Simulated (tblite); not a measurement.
C6H8FOSi: geometry relaxation (part 1 of 2)

The run: geometry relaxation of C6H8FOSi, multiplicity 2. Method and program: GFN2-xTB geometry optimisation, gas phase (tblite 0.8.0).

It belongs to a series of runs on one base structure; here: H removed from sp2 C.

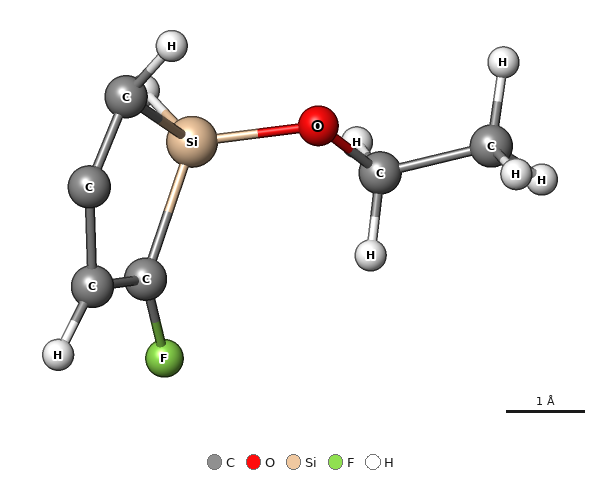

Fig. 1: The starting structure (ball-and-stick view, seen at a tilt).

The input:
```
{"job": {"kind": "relax", "xc": "GFN2-xTB", "basis": "xTB"}, "charge": 0, "multiplicity": 2}
C     -2.868600     0.692000     0.249900
C     -1.723300    -0.149200    -0.251500
O     -0.616300     0.019800     0.655700
Si     0.779500    -0.811400     0.352600
C      2.272200    -0.144300     1.484000
C      3.032900     0.280200     0.505400
C      2.899200     0.292500    -0.908600
C      1.723400    -0.268100    -1.213400
F      1.250000    -0.432600    -2.463900
H     -2.594800     1.749700     0.298500
H     -3.169500     0.399000     1.263500
H     -3.747800     0.587700    -0.406100
H     -1.447800     0.167500    -1.244300
H     -2.022900    -1.207100    -0.270400
H      0.618600    -2.279700     0.493400
H      1.985500     0.427100     2.362600
H      3.622900     0.688900    -1.598000
```

The first line tells a small driver script what to run in tblite; the rest is the geometry in Å.

Machine: 1 CPU thread, shared host.

Launch command:
```bash
OMP_NUM_THREADS=1 python <driver script> task.json out
```

Output:
```
step      E/eV     max force
  0    -743.25693    2.411
  1    -743.46952    2.015
  2    -743.70097    1.449
  3    -743.76060    1.016
  4    -743.86062    0.578
  5    -743.88236    0.429
  6    -743.90012    0.391
  7    -743.91178    0.263
  8    -743.92352    0.270
  9    -743.93068    0.211
 10    -743.93682    0.210
 11    -743.94276    0.244
 12    -743.95004    0.254
 13    -743.95668    0.187
 14    -743.96126    0.168
 15    -743.96418    0.135
 16    -743.96653    0.130
 17    -743.96822    0.100
 18    -743.96948    0.099
 19    -743.97067    0.097
 20    -743.97189    0.104
 21    -743.97302    0.100
 22    -743.97398    0.074
 23    -743.97485    0.063
 24    -743.97580    0.078
 25    -743.97667    0.069
 26    -743.97720    0.052
 27    -743.97748    0.044
 28    -743.97772    0.049
 29    -743.97800    0.049
 30    -743.97834    0.057
 31    -743.97866    0.052
 32    -743.97892    0.037
 33    -743.97912    0.032
 34    -743.97930    0.034
 35    -743.97949    0.033
 36    -743.97968    0.036
 37    -743.97986    0.032
 38    -743.98005    0.034
 39    -743.98029    0.043
 40    -743.98060    0.050
 41    -743.98093    0.046
 42    -743.98119    0.035
 43    -743.98135    0.033
 44    -743.98149    0.034
 45    -743.98166    0.039
 46    -743.98189    0.040
 47    -743.98211    0.036
 48    -743.98230    0.033
 49    -743.98247    0.036
 50    -743.98266    0.034
 51    -743.98285    0.039
 52    -743.98304    0.033
 53    -743.98322    0.031
 54    -743.98339    0.041
 55    -743.98355    0.036
 56    -743.98371    0.025
 57    -743.98386    0.026
 58    -743.98400    0.029
 59    -743.98411    0.024
 60    -743.98421    0.022
 61    -743.98432    0.019
 62    -743.98443    0.026
 63    -743.98453    0.025
 64    -743.98461    0.023
 65    -743.98469    0.020
 66    -743.98476    0.016
 67    -743.98482    0.017
 68    -743.98486    0.011
 69    -743.98488    0.012
 70    -743.98490    0.012
 71    -743.98493    0.013
 72    -743.98496    0.013
 73    -743.98498    0.011
 74    -743.98500    0.012
 75    -743.98503    0.012
 76    -743.98506    0.014
 77    -743.98510    0.013
 78    -743.98514    0.016
 79    -743.98519    0.019
 80    -743.98524    0.021
 81    -743.98530    0.018
 82    -743.98535    0.015
 83    -743.98538    0.011
 84    -743.98540    0.012
 85    -743.98542    0.013
 86    -743.98544    0.009
```

Trajectory as extended XYZ (Å, eV, eV/Å), 29 of the 87 frames kept, from step=0 to step=86:
```
17
Properties=species:S:1:pos:R:3:forces:R:3 step=0 energy=-743.25693
C    -2.8686    0.6920    0.2499   -0.8120   0.3980   0.2840
C    -1.7233   -0.1492   -0.2515   -0.0050  -0.0410   0.8980
O    -0.6163    0.0198    0.6557    0.4760  -0.7600  -0.8940
Si    0.7795   -0.8114    0.3526   -0.4270  -0.2780   1.0100
C     2.2722   -0.1443    1.4840   -1.7540   0.8640  -1.4100
C     3.0329    0.2802    0.5054    1.1880   1.3040   0.9660
C     2.8992    0.2925   -0.9086    0.0090  -0.8400   0.2390
C     1.7234   -0.2681   -1.2134   -0.6610  -0.1950   0.0200
F     1.2500   -0.4326   -2.4639    0.0500   0.1020  -0.3980
H    -2.5948    1.7497    0.2985    0.0380  -0.2070  -0.1170
H    -3.1695    0.3990    1.2635    0.1560  -0.0520  -0.2770
H    -3.7478    0.5877   -0.4061    0.4040   0.0170   0.1990
H    -1.4478    0.1675   -1.2443    0.2440   0.0380  -0.4000
H    -2.0229   -1.2071   -0.2704    0.1820   0.1420  -0.0270
H     0.6186   -2.2797    0.4934   -0.0180   0.3890  -0.2110
H     1.9855    0.4271    2.3626    0.8500  -0.8420   0.0650
H     3.6229    0.6889   -1.5980    0.0780  -0.0380   0.0530
17
Properties=species:S:1:pos:R:3:forces:R:3 step=3 energy=-743.76060
C    -2.8886    0.7062    0.2647    0.2940  -0.1270  -0.0340
C    -1.7283   -0.1426   -0.2296   -0.0850  -0.0260  -0.3790
O    -0.6026   -0.0168    0.6114   -0.2240   0.1300   0.1530
Si    0.7682   -0.8293    0.3934    0.0080   0.0120  -0.5310
C     2.1728   -0.0602    1.3931   -0.0060   0.9990   0.1860
C     3.0877    0.3516    0.5476   -0.2210   0.0450  -0.5990
C     2.9016    0.2435   -0.8888   -0.1560  -0.0500   0.1240
C     1.6944   -0.2781   -1.2018    0.4240   0.0360   0.1540
F     1.2582   -0.4260   -2.4819    0.1990   0.0350   0.2140
H    -2.5926    1.7461    0.2919    0.0100   0.1710   0.0170
H    -3.1672    0.3939    1.2607   -0.0920  -0.0270   0.2030
H    -3.7339    0.5875   -0.4018   -0.0670  -0.0050  -0.0530
H    -1.4401    0.1636   -1.2476   -0.0910  -0.0340   0.1470
H    -2.0137   -1.1992   -0.2703   -0.0780   0.0030   0.0000
H     0.6171   -2.2650    0.4813   -0.0040  -0.2930   0.0040
H     2.0439    0.3608    2.3733    0.2920  -0.5700   0.2510
H     3.6161    0.6763   -1.5860   -0.2030  -0.2980   0.1430
17
Properties=species:S:1:pos:R:3:forces:R:3 step=6 energy=-743.90012
C    -2.8820    0.7062    0.2698   -0.0480   0.0110  -0.0260
C    -1.7372   -0.1455   -0.2418   -0.0370  -0.0400   0.0240
O    -0.6156   -0.0230    0.6054   -0.0340  -0.0150   0.0020
Si    0.7603   -0.8280    0.3657    0.0030   0.0750   0.1930
C     2.1304    0.0771    1.3671   -0.0270  -0.1270   0.1200
C     3.0824    0.3894    0.5298   -0.0910   0.0920   0.1580
C     2.8996    0.2306   -0.8811   -0.0960   0.1730  -0.0320
C     1.7071   -0.2937   -1.1928    0.0800  -0.1110  -0.0420
F     1.2860   -0.4206   -2.4688    0.0210  -0.1010  -0.2130
H    -2.5913    1.7542    0.2923    0.0000  -0.0580   0.0460
H    -3.1708    0.3919    1.2711    0.0430   0.0480  -0.0520
H    -3.7301    0.5885   -0.3999   -0.0390   0.0340   0.0380
H    -1.4450    0.1628   -1.2494   -0.0770   0.0100  -0.0590
H    -2.0232   -1.2010   -0.2735   -0.1140  -0.0180  -0.0600
H     0.6185   -2.2859    0.4762    0.0850   0.1630   0.0010
H     2.1032    0.2702    2.4161    0.0960  -0.1170   0.2130
H     3.6008    0.6388   -1.5767    0.2360  -0.0190  -0.3110
17
Properties=species:S:1:pos:R:3:forces:R:3 step=9 energy=-743.93068
C    -2.8853    0.7064    0.2674    0.0140  -0.0170  -0.0090
C    -1.7439   -0.1504   -0.2447   -0.0830   0.0060  -0.0950
O    -0.6260   -0.0238    0.6076   -0.0520  -0.0630  -0.1050
Si    0.7600   -0.8127    0.3746    0.0600   0.0220   0.0560
C     2.1246    0.0897    1.3877    0.0720  -0.1320   0.0370
C     3.0654    0.4064    0.5350   -0.0440   0.1150  -0.0500
C     2.8938    0.2578   -0.8904    0.1180   0.0440   0.0800
C     1.7206   -0.3109   -1.2003   -0.0530   0.0930  -0.0140
F     1.2995   -0.4340   -2.4834    0.0800  -0.1470   0.0120
H    -2.5906    1.7500    0.2985    0.0350   0.0430  -0.0120
H    -3.1667    0.3977    1.2681   -0.0190  -0.0320   0.0730
H    -3.7362    0.5936   -0.3950   -0.0960   0.0290  -0.0230
H    -1.4573    0.1637   -1.2574   -0.0540  -0.0580   0.0870
H    -2.0423   -1.2060   -0.2825   -0.0120   0.0780  -0.0240
H     0.6305   -2.2739    0.4770    0.0730   0.1770   0.0210
H     2.1271    0.2353    2.4544    0.0840  -0.1010  -0.1650
H     3.6198    0.6230   -1.6071   -0.1240  -0.0570   0.1310
17
Properties=species:S:1:pos:R:3:forces:R:3 step=12 energy=-743.95004
C    -2.8915    0.7075    0.2668   -0.1000   0.0540   0.0510
C    -1.7594   -0.1526   -0.2536   -0.0020   0.0060   0.0640
O    -0.6377   -0.0342    0.5935    0.0070   0.0360   0.0450
Si    0.7655   -0.7964    0.3851   -0.0770   0.1010  -0.2200
C     2.1318    0.0796    1.3951    0.0850  -0.0120  -0.0230
C     3.0516    0.4368    0.5363    0.1190   0.0410  -0.0380
C     2.8937    0.2731   -0.8851   -0.0980  -0.0490  -0.0300
C     1.7250   -0.3046   -1.2018   -0.0950   0.0650   0.0690
F     1.3217   -0.4653   -2.4899    0.1280  -0.0990   0.1540
H    -2.5858    1.7509    0.3000   -0.0170  -0.0370  -0.0190
H    -3.1659    0.3972    1.2732   -0.0060   0.0070  -0.0550
H    -3.7513    0.6022   -0.3923    0.0190   0.0490   0.0750
H    -1.4718    0.1579   -1.2576   -0.0100   0.0410  -0.1710
H    -2.0579   -1.2017   -0.2923   -0.0800  -0.1110  -0.0180
H     0.6495   -2.2439    0.4813    0.0520  -0.1220   0.0520
H     2.1568    0.1974    2.4600    0.0460  -0.0370  -0.0090
H     3.6188    0.6082   -1.6093    0.0290   0.0670   0.0730
17
Properties=species:S:1:pos:R:3:forces:R:3 step=15 energy=-743.96418
C    -2.9022    0.7118    0.2697    0.0430  -0.0260  -0.0280
C    -1.7759   -0.1549   -0.2611   -0.0130  -0.0170  -0.0460
O    -0.6519   -0.0384    0.5851   -0.0490   0.0500   0.0220
Si    0.7622   -0.7757    0.3741   -0.0610  -0.0880   0.0660
C     2.1476    0.0758    1.3959   -0.0110   0.0130  -0.0420
C     3.0504    0.4677    0.5350    0.0920  -0.0930   0.0320
C     2.8871    0.2853   -0.8814    0.0270   0.0840  -0.0080
C     1.7200   -0.2915   -1.1963    0.0370   0.0250  -0.0050
F     1.3563   -0.5072   -2.4818    0.0000  -0.0790  -0.0450
H    -2.5836    1.7500    0.2998   -0.0280   0.0080   0.0100
H    -3.1676    0.3971    1.2752   -0.0240   0.0160  -0.0050
H    -3.7658    0.6159   -0.3821   -0.0320   0.0350   0.0340
H    -1.4891    0.1557   -1.2716   -0.0610   0.0030   0.0000
H    -2.0810   -1.2065   -0.3029   -0.0230   0.0150   0.0100
H     0.6740   -2.2283    0.4911    0.0370  -0.0540   0.0300
H     2.1920    0.1543    2.4636    0.0010   0.0150  -0.0080
H     3.6203    0.6012   -1.6027    0.0670   0.0920  -0.0160
17
Properties=species:S:1:pos:R:3:forces:R:3 step=18 energy=-743.96948
C    -2.9038    0.7116    0.2683   -0.0400   0.0240   0.0090
C    -1.7817   -0.1565   -0.2660   -0.0310   0.0210   0.0110
O    -0.6595   -0.0341    0.5852    0.0240  -0.0610  -0.0740
Si    0.7554   -0.7770    0.3751    0.0640   0.0160   0.0240
C     2.1549    0.0685    1.3925   -0.0350   0.0410   0.0160
C     3.0615    0.4614    0.5363   -0.0270  -0.0700  -0.0200
C     2.8882    0.2980   -0.8826    0.0400   0.0040  -0.0050
C     1.7213   -0.2837   -1.1952    0.0530  -0.0410  -0.0070
F     1.3666   -0.5289   -2.4805    0.0110  -0.0050   0.0220
H    -2.5863    1.7499    0.3005    0.0040   0.0130   0.0050
H    -3.1707    0.3989    1.2739    0.0000  -0.0020   0.0130
H    -3.7738    0.6243   -0.3749   -0.0360   0.0070  -0.0160
H    -1.5006    0.1558   -1.2779   -0.0250  -0.0180   0.0230
H    -2.0901   -1.2076   -0.3046    0.0070   0.0270   0.0060
H     0.6852   -2.2322    0.4987    0.0070   0.0040   0.0170
H     2.1982    0.1497    2.4612    0.0030  -0.0160  -0.0380
H     3.6281    0.6141   -1.6005   -0.0170   0.0570   0.0130
17
Properties=species:S:1:pos:R:3:forces:R:3 step=22 energy=-743.97398
C    -2.9138    0.7170    0.2701    0.0200  -0.0060   0.0110
C    -1.7952   -0.1552   -0.2694    0.0080  -0.0190  -0.0120
O    -0.6621   -0.0439    0.5680    0.0110   0.0170  -0.0080
Si    0.7608   -0.7751    0.3766   -0.0150  -0.0140  -0.0670
C     2.1509    0.0794    1.3906    0.0250  -0.0350  -0.0120
C     3.0677    0.4493    0.5354    0.0240   0.0450   0.0170
C     2.8950    0.3077   -0.8841   -0.0020  -0.0510   0.0100
C     1.7355   -0.2904   -1.1939    0.0250  -0.0700   0.0000
F     1.3830   -0.5518   -2.4757    0.0010   0.0220  -0.0200
H    -2.5887    1.7532    0.3029   -0.0170   0.0050   0.0080
H    -3.1744    0.4009    1.2764   -0.0170   0.0160   0.0090
H    -3.7888    0.6350   -0.3698    0.0250   0.0040   0.0170
H    -1.5194    0.1530   -1.2822   -0.0200   0.0160  -0.0300
H    -2.1024   -1.2049   -0.3060   -0.0470  -0.0230   0.0050
H     0.7002   -2.2314    0.5104    0.0120   0.0340   0.0210
H     2.2122    0.1319    2.4577   -0.0150   0.0190   0.0510
H     3.6327    0.6374   -1.5975   -0.0190   0.0420   0.0000
17
Properties=species:S:1:pos:R:3:forces:R:3 step=25 energy=-743.97667
C    -2.9177    0.7199    0.2734    0.0450  -0.0200  -0.0030
C    -1.8027   -0.1566   -0.2726   -0.0100  -0.0030  -0.0300
O    -0.6607   -0.0481    0.5541   -0.0290   0.0310  -0.0240
Si    0.7644   -0.7750    0.3672   -0.0140  -0.0150   0.0570
C     2.1548    0.0766    1.3910    0.0120  -0.0110  -0.0200
C     3.0732    0.4451    0.5370    0.0000   0.0250   0.0090
C     2.9010    0.3057   -0.8839    0.0350   0.0110   0.0280
C     1.7497   -0.3071   -1.1945    0.0350   0.0090  -0.0340
F     1.3926   -0.5610   -2.4753    0.0060   0.0080  -0.0680
H    -2.5928    1.7562    0.3058    0.0030   0.0000   0.0090
H    -3.1794    0.4046    1.2796   -0.0030   0.0070   0.0100
H    -3.7944    0.6418   -0.3647    0.0250  -0.0070   0.0110
H    -1.5347    0.1531   -1.2890   -0.0320  -0.0160   0.0180
H    -2.1169   -1.2061   -0.3056   -0.0100   0.0280   0.0020
H     0.7108   -2.2260    0.5220   -0.0030  -0.0360   0.0230
H     2.2147    0.1279    2.4597   -0.0210   0.0050  -0.0050
H     3.6309    0.6611   -1.5948   -0.0390  -0.0140   0.0160
17
Properties=species:S:1:pos:R:3:forces:R:3 step=28 energy=-743.97772
C    -2.9160    0.7199    0.2750   -0.0160   0.0150   0.0120
C    -1.8051   -0.1570   -0.2748    0.0010   0.0080   0.0140
O    -0.6605   -0.0466    0.5473    0.0260   0.0020  -0.0150
Si    0.7647   -0.7770    0.3673    0.0080  -0.0120  -0.0120
C     2.1565    0.0742    1.3901   -0.0100   0.0070   0.0130
C     3.0756    0.4453    0.5384   -0.0140   0.0030  -0.0030
C     2.9047    0.3039   -0.8819   -0.0240   0.0060  -0.0090
C     1.7565   -0.3133   -1.1972   -0.0240   0.0060   0.0110
F     1.3963   -0.5606   -2.4805    0.0440   0.0190   0.0080
H    -2.5936    1.7569    0.3077    0.0200  -0.0020   0.0060
H    -3.1807    0.4065    1.2814    0.0180  -0.0040   0.0050
H    -3.7928    0.6426   -0.3623    0.0020  -0.0060  -0.0010
H    -1.5421    0.1521   -1.2910   -0.0170  -0.0090  -0.0240
H    -2.1222   -1.2049   -0.3048   -0.0020  -0.0030   0.0010
H     0.7129   -2.2284    0.5283   -0.0110  -0.0180   0.0210
H     2.2114    0.1295    2.4593   -0.0140  -0.0020  -0.0150
H     3.6274    0.6689   -1.5931    0.0130  -0.0080  -0.0090
17
Properties=species:S:1:pos:R:3:forces:R:3 step=31 energy=-743.97866
C    -2.9161    0.7221    0.2787    0.0100  -0.0040  -0.0040
C    -1.8090   -0.1562   -0.2766    0.0160  -0.0100  -0.0060
O    -0.6576   -0.0450    0.5356    0.0170  -0.0100  -0.0080
Si    0.7662   -0.7813    0.3664   -0.0040  -0.0260  -0.0450
C     2.1549    0.0766    1.3895   -0.0270  -0.0210  -0.0200
C     3.0744    0.4491    0.5392   -0.0120  -0.0020   0.0000
C     2.9048    0.3055   -0.8804   -0.0130   0.0180  -0.0070
C     1.7603   -0.3173   -1.1982   -0.0020   0.0080   0.0120
F     1.4113   -0.5594   -2.4856    0.0090  -0.0040   0.0180
H    -2.5900    1.7578    0.3112    0.0060   0.0050   0.0040
H    -3.1787    0.4077    1.2850    0.0140  -0.0020   0.0060
H    -3.7920    0.6432   -0.3592   -0.0160   0.0160   0.0100
H    -1.5553    0.1484   -1.2970   -0.0050   0.0050  -0.0080
H    -2.1291   -1.2032   -0.3042    0.0100  -0.0130   0.0180
H     0.7143   -2.2337    0.5395   -0.0100   0.0330   0.0070
H     2.2092    0.1251    2.4578   -0.0100   0.0140   0.0290
H     3.6256    0.6730   -1.5924    0.0150  -0.0050  -0.0060
17
Properties=species:S:1:pos:R:3:forces:R:3 step=34 energy=-743.97930
C    -2.9148    0.7230    0.2806    0.0140  -0.0060   0.0000
C    -1.8098   -0.1569   -0.2783   -0.0100  -0.0050  -0.0100
O    -0.6537   -0.0447    0.5269   -0.0160  -0.0020  -0.0130
Si    0.7670   -0.7864    0.3609   -0.0020   0.0180  -0.0020
C     2.1522    0.0725    1.3886   -0.0130   0.0080   0.0040
C     3.0717    0.4499    0.5401   -0.0090   0.0080   0.0140
C     2.9042    0.3091   -0.8801    0.0200   0.0050   0.0150
C     1.7629   -0.3185   -1.1987    0.0200   0.0100  -0.0230
F     1.4212   -0.5593   -2.4874   -0.0200  -0.0220  -0.0170
H    -2.5869    1.7585    0.3140    0.0010  -0.0060  -0.0020
H    -3.1753    0.4083    1.2877    0.0140  -0.0010  -0.0030
H    -3.7929    0.6456   -0.3556    0.0040   0.0190   0.0230
H    -1.5643    0.1464   -1.3017    0.0070  -0.0050   0.0080
H    -2.1317   -1.2038   -0.3012    0.0180  -0.0050   0.0130
H     0.7134   -2.2344    0.5480   -0.0110  -0.0110  -0.0060
H     2.2040    0.1266    2.4580   -0.0130  -0.0030  -0.0140
H     3.6259    0.6760   -1.5924   -0.0030  -0.0020   0.0120
17
Properties=species:S:1:pos:R:3:forces:R:3 step=37 energy=-743.97986
C    -2.9118    0.7233    0.2827   -0.0120   0.0080   0.0100
C    -1.8116   -0.1585   -0.2813   -0.0030  -0.0010   0.0080
O    -0.6517   -0.0447    0.5168    0.0030   0.0170   0.0100
Si    0.7673   -0.7894    0.3544    0.0000   0.0120   0.0080
C     2.1461    0.0716    1.3875    0.0070   0.0210   0.0130
C     3.0679    0.4523    0.5430   -0.0030   0.0120  -0.0050
C     2.9058    0.3126   -0.8780   -0.0060  -0.0210  -0.0090
C     1.7678   -0.3185   -1.2019   -0.0120  -0.0180   0.0000
F     1.4275   -0.5621   -2.4910    0.0050  -0.0080  -0.0010
H    -2.5833    1.7584    0.3162    0.0190  -0.0030  -0.0030
H    -3.1693    0.4084    1.2902    0.0150  -0.0050   0.0100
H    -3.7935    0.6510   -0.3484   -0.0050   0.0040   0.0080
H    -1.5712    0.1437   -1.3054    0.0050  -0.0140  -0.0150
H    -2.1310   -1.2058   -0.2962   -0.0050  -0.0120  -0.0120
H     0.7102   -2.2360    0.5544   -0.0060   0.0000  -0.0230
H     2.1969    0.1272    2.4570   -0.0240  -0.0100  -0.0140
H     3.6269    0.6786   -1.5905    0.0220   0.0180   0.0140
17
Properties=species:S:1:pos:R:3:forces:R:3 step=40 energy=-743.98060
C    -2.9089    0.7245    0.2870    0.0100  -0.0100  -0.0060
C    -1.8149   -0.1610   -0.2845    0.0150  -0.0020  -0.0010
O    -0.6499   -0.0417    0.5052    0.0040   0.0130   0.0120
Si    0.7672   -0.7906    0.3480   -0.0090  -0.0130   0.0110
C     2.1381    0.0774    1.3863   -0.0030  -0.0190  -0.0380
C     3.0621    0.4596    0.5453    0.0000  -0.0070  -0.0280
C     2.9074    0.3133   -0.8765   -0.0110   0.0080  -0.0170
C     1.7729   -0.3221   -1.2062    0.0030  -0.0160   0.0210
F     1.4373   -0.5683   -2.4963    0.0200  -0.0030   0.0180
H    -2.5745    1.7577    0.3187    0.0200  -0.0020   0.0060
H    -3.1585    0.4077    1.2958    0.0060   0.0050   0.0130
H    -3.7954    0.6591   -0.3370   -0.0160  -0.0090  -0.0010
H    -1.5797    0.1368   -1.3121   -0.0150  -0.0190   0.0090
H    -2.1313   -1.2100   -0.2921   -0.0160   0.0170  -0.0150
H     0.7052   -2.2376    0.5573    0.0010   0.0350  -0.0350
H     2.1845    0.1233    2.4549   -0.0170   0.0180   0.0370
H     3.6314    0.6840   -1.5843    0.0070   0.0050   0.0140
```

The GFN2-xTB geometry optimisation behind this (17 atoms in its input) took 0.67 s (wall time) on one thread of Intel Xeon Platinum 8581C, with a peak memory of 0.18 GiB. The machine was shared with other jobs.
